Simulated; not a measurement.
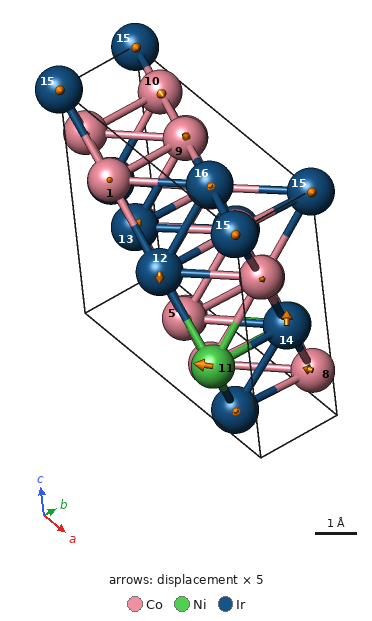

This is a relaxation of crystalline Co$_{10}$NiIr$_{5}$ (a generated structure, set up in P1) (coarse preliminary run). The starting structure is drawn; orange arrows show the displacements (the part carried along by the change of the cell is left out), magnified 5 times.

Style: ball-and-stick. Shown: the cell of the calculation, slightly off an axis.

Case: elements placed on the fcc lattice with unlike neighbours.

Computed with DFT PBE, scalar-relativistic, plane waves, PAW.

Input
```yaml
crystal:
  lattice:
    - [-3.63676322, 3.63676322, -3.63676322]
    - [3.63676322, 3.63676322, 3.63676322]
    - [3.63676322, -3.63676322, -3.63676322]
  atoms:
    - { symbol: Co, position: [0.2471797252, 0.0016063261, 0.7495662769], spin: 3.0 }
    - { symbol: Co, position: [0.0020569097, 0.2515618496, 0.7553738976], spin: 3.0 }
    - { symbol: Co, position: [0.7487012949, 0.4991508022, 0.7520500047], spin: 3.0 }
    - { symbol: Co, position: [0.4965824022, 0.7414336546, 0.7378341198], spin: 3.0 }
    - { symbol: Co, position: [0.4945519063, 0.2434570961, 0.2484066753], spin: 3.0 }
    - { symbol: Co, position: [0.7557282359, 0.7543186784, 0.5033115236], spin: 3.0 }
    - { symbol: Co, position: [0.2493978857, 0.5010212097, 0.2506198759], spin: 3.0 }
    - { symbol: Co, position: [0.0061562171, 0.7503967477, 0.2503577645], spin: 3.0 }
    - { symbol: Co, position: [0.4980694464, 0.4965868051, 0.0011186516], spin: 3.0 }
    - { symbol: Co, position: [0.2461151335, 0.7492446304, 0.9984551814], spin: 3.0 }
    - { symbol: Ni, position: [0.7625658418, 0.0040995589, 0.2524627131], spin: 2.0 }
    - { symbol: Ir, position: [0.4975129448, 0.9987384988, 0.5025622709] }
    - { symbol: Ir, position: [0.2476623254, 0.2454748456, 0.4943384488] }
    - { symbol: Ir, position: [0.0020524939, 0.4988152106, 0.494556822] }
    - { symbol: Ir, position: [0.995035079, 0.9977449957, 0.9901356192] }
    - { symbol: Ir, position: [0.746122775, 0.2482899407, 0.0029646532] }
  symmetry: { detect: false }
basis:
  ecutwfc: 420
kpoints:
  mp_grid: { grid: [3, 3, 3], shift: [0.0, 0.0, 0.0] }
hamiltonian:
  xc: pbe
scf:
  occupations: { method: gaussian, width: 0.1 }
  lower_state_search: "off"
output:
  forces: true
  stress: true
  eigenvalues: true
  populations: true
magnetization:
  spin_polarized: true
relax:
  adjacent_minimum: "off"
  f_tol: 0.04
  max_steps: 50
  cell: { stress_tol: 0.3 }
```

Launched with:
```bash
dft run input.yaml --threads 4 --pin off --max-ram 9216MiB --backend cpu --events-out ev --progress --plain --runs-dir out
```

Q: Describe the change and its energy.

A: After 3 accepted moves (4 points after the start) the energy has fallen by 0.409 eV per cell of the calculation. The largest force component goes from 1.7 to 0.014 eV/Å. Pressure: 1.74 GPa at the start and −0.08 GPa at the end. The SCF was repeated once at an unchanged geometry on a basis and grid sized afresh for the cell, which shifted the energy by 0.1 meV per cell of the calculation at most. Ni11 moves most relative to the cell: 0.10 Å along [−3 −2 −1]. Largest moves by element: Ni 0.10 Å, Ir 0.08 Å, Co 0.07 Å. The volume changes by −0.1 %, with a = c 6.299 → 6.295 Å (−0.1 %), b unchanged at 6.299 Å, α 109.5° → 109.0°, β 109.5° → 109.3°, γ 109.5° → 110.2°. Some distances before and after: Co10–Ni11 2.656 → 2.523 Å, Ni11–Ir12 2.650 → 2.531 Å, Co7–Ir14 2.527 → 2.645 Å, Ni11–Ir13 2.495 → 2.612 Å. The space group (tolerance 0.01 Å) goes from P1 (No. 1) to Cm (No. 8).

Cost: the PBE cell relaxation behind this (16 atoms in its input) took 5.8 min of wall time on 4 threads of Intel Xeon Platinum 8259CL (Skylake/Cascade Lake), with a peak memory of 1.6 GiB. The host was shared, so the time is rough. The program was a development build.
